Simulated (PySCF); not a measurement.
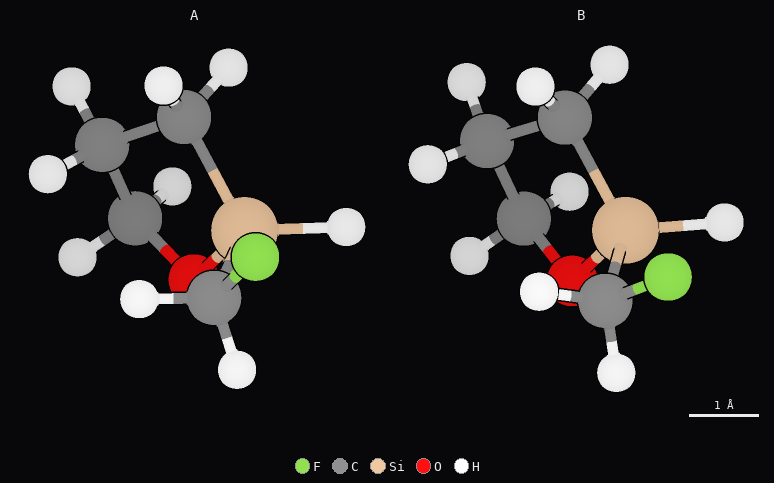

Two geometries of C4H9FOSi, drawn at one scale. One is the start of a relaxation, the other its converged end. The picture is a ball-and-stick view, seen from a free direction.

Method: PySCF, PBE0-D3(BJ)/def2-SVP geometry optimisation, gas phase. 

Which one is relaxed?

Structure A is the relaxed one. The start comes from GFN2-xTB. Its atoms were then displaced at random by about 0.01 Å. The largest move after the best rigid fit is that of the F atom, 0.47 Å. Largest moves by element: F 0.47 Å, H 0.42 Å, O 0.19 Å, C 0.12 Å, Si 0.09 Å. Some distances before and after: O–Si 1.612 → 1.684 Å, C–H 1.073 → 1.103 Å, C–Si 1.921 → 1.894 Å, C–C 1.564 → 1.538 Å. Among the angles between lasting bonds that change: Si–C–H 119.6° → 115.0°, F–C–H 104.6° → 109.2°, Si–C–H 115.0° → 110.8°. The energy falls by 0.255 eV in 10 geometry steps.

The PBE0-D3(BJ)/def2-SVP geometry optimisation behind this (16 atoms in its input) needed 1.8 min on one thread of Arm Neoverse V2, with a peak memory of 0.59 GiB. The host was shared with other jobs, which can slow a run.
